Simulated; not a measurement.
**Single-point calculation of C₄H₆O**

System: C₄H₆O, SMILES C#COCC.
Method: UKS r2SCANh-d4/def2-TZVPPP.

The geometry comes from this level: PBE0-D4/def2-TZVP.

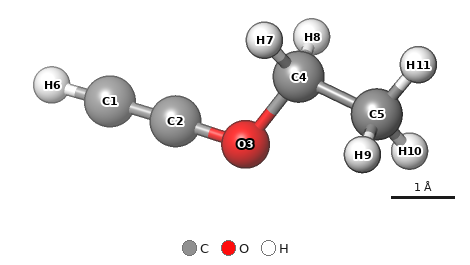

Fig. 1: The input geometry (ball-and-stick view, seen at a tilt; atoms are numbered from 1 in the order of the input). Bond lengths as drawn: C–C 1.20 to 1.50 Å, C–H 1.06 to 1.09 Å and C–O 1.29 to 1.44 Å.

### Input
```yaml
crystal:
  periodic: [false, false, false]
  atoms:
    - {symbol: C, position_ang: [-0.603673, 2.043581, -1.993507]}
    - {symbol: C, position_ang: [-0.675568, 1.120751, -1.229759]}
    - {symbol: O, position_ang: [-0.778383, 0.125151, -0.415706]}
    - {symbol: C, position_ang: [0.426279, -0.184019, 0.319573]}
    - {symbol: C, position_ang: [0.132043, -1.356665, 1.210132]}
    - {symbol: H, position_ang: [-0.557255, 2.857783, -2.674082]}
    - {symbol: H, position_ang: [0.713206, 0.703554, 0.890755]}
    - {symbol: H, position_ang: [1.217860, -0.404969, -0.402188]}
    - {symbol: H, position_ang: [-0.669322, -1.120101, 1.911973]}
    - {symbol: H, position_ang: [-0.165357, -2.226307, 0.621913]}
    - {symbol: H, position_ang: [1.025669, -1.615861, 1.781496]}
basis:
  gaussian: {orbitals: def2-TZVPPP}
magnetization: {spin_polarized: true, initial_magnetization: 0}
hamiltonian: {xc: {name: r2SCANh}, dispersion: d4}
accuracy: high
```

Command:
```bash
dft run in.yaml --threads 4 --pin off --events-out ev --progress --plain --max-ram 10444MiB
```

### What the program printed
```
Error: [file] can't be read: No such file or directory (os error 2)
```

### What the run reported

- outcome: refused by the program
- hardware: 4 threads of Arm Neoverse V2, 23 GiB of memory available, shared host

### What went wrong

This input holds a deliberate fault: basis. The program refused the input: “[file] can't be read: No such file or directory (os error 2)”

Cost: the run behind this (11 atoms in its input) lasted 0.05 s of wall time on 4 threads of Arm Neoverse V2. The machine was shared, so the time is rough. The program was a development build.
